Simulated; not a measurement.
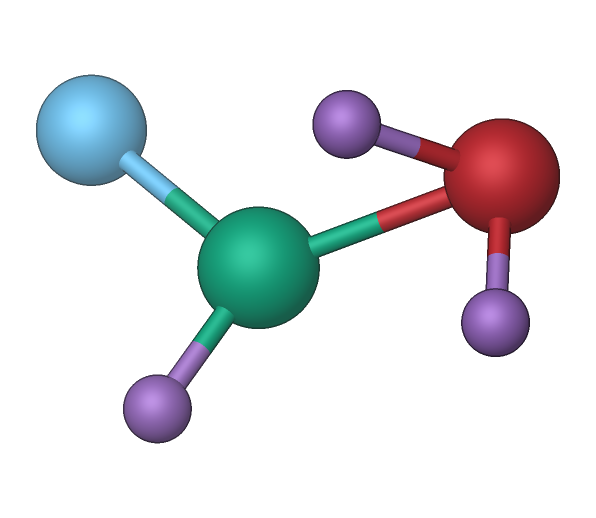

(Drawn from a calculation with the program.)

The picture shows a molecular structure as a ball-and-stick model. Every bond is drawn as one stick, whatever its order. Colours: silicon red, aluminium teal, chlorine blue, hydrogen purple.

The species has charge −1 and is a spin singlet.

Which formula does it have?

AlClH3Si(-), 6 atoms: 1 aluminium, 1 chlorine, 3 hydrogen and 1 silicon.

Count the bonded pairs by element.

2 Si–H, 1 Al–Si, 1 Al–Cl, 1 Al–H. Sticks follow a distance rule.

Give the symmetry (Schoenflies symbol).

C1.

How many sets of symmetry-equivalent atoms are there?

6: 1 Si, 1 Al, 1 Cl, 1 H, 1 H, 1 H.

Run time: the PBE0-D4/def2-TZVPD run behind this (6 atoms in its input) took 92 s (wall time) on 2 threads of Arm Neoverse V1. The host was shared with other jobs. The program was a development build.
